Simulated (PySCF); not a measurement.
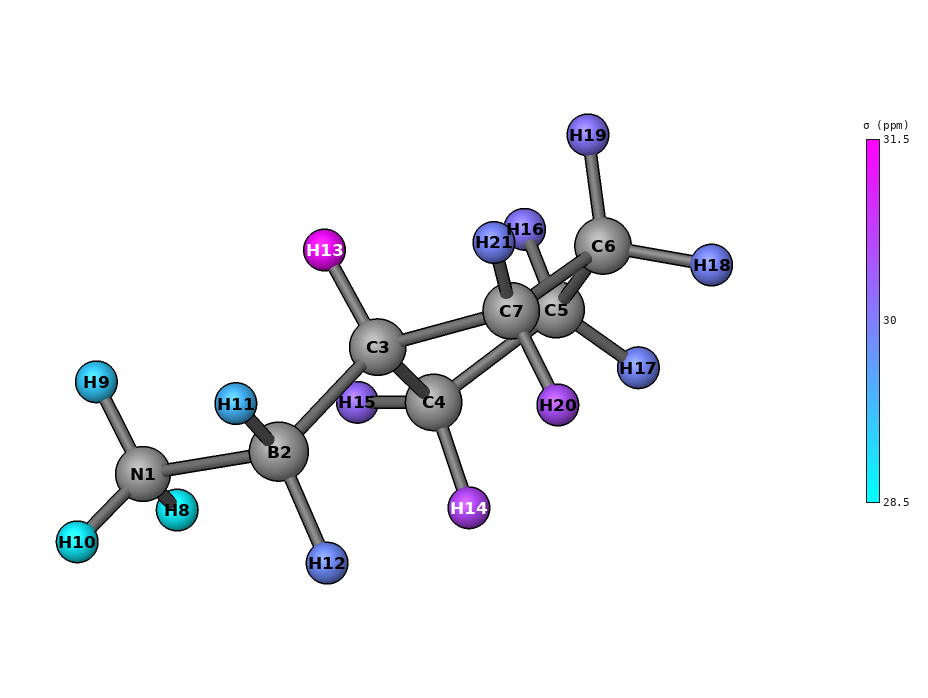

Atoms are coloured by their isotropic NMR shieldings (H only, the others grey). The geometry was computed by an optimisation with GFN2-xTB. No frequency run is at hand to confirm it as a minimum. Properties computed with GIAO PBE0/pcSseg-1 NMR shielding, non-relativistic, gas phase (PySCF 2.14.0).

List the isotropic NMR shieldings of the H atoms.

| atom | σ (ppm) |
| --- | --- |
| H8 | 28.64 |
| H9 | 29.11 |
| H10 | 28.69 |
| H11 | 29.33 |
| H12 | 29.84 |
| H13 | 31.37 |
| H14 | 30.66 |
| H15 | 30.27 |
| H16 | 30.09 |
| H17 | 29.89 |
| H18 | 29.92 |
| H19 | 30.10 |
| H20 | 30.56 |
| H21 | 29.91 |

The geometry is semi-empirical. Around B such bond lengths and angles can be off by a tenth of an ångström or more and by several degrees, and values that hang on the shape move with them.

Time and hardware: the PBE0/pcSseg-1 NMR shielding run behind this (21 atoms in its input) needed 33 s of wall time on one thread of Intel Xeon Platinum 8488C, with a peak memory of 0.85 GiB. The host was shared, so the time is rough.
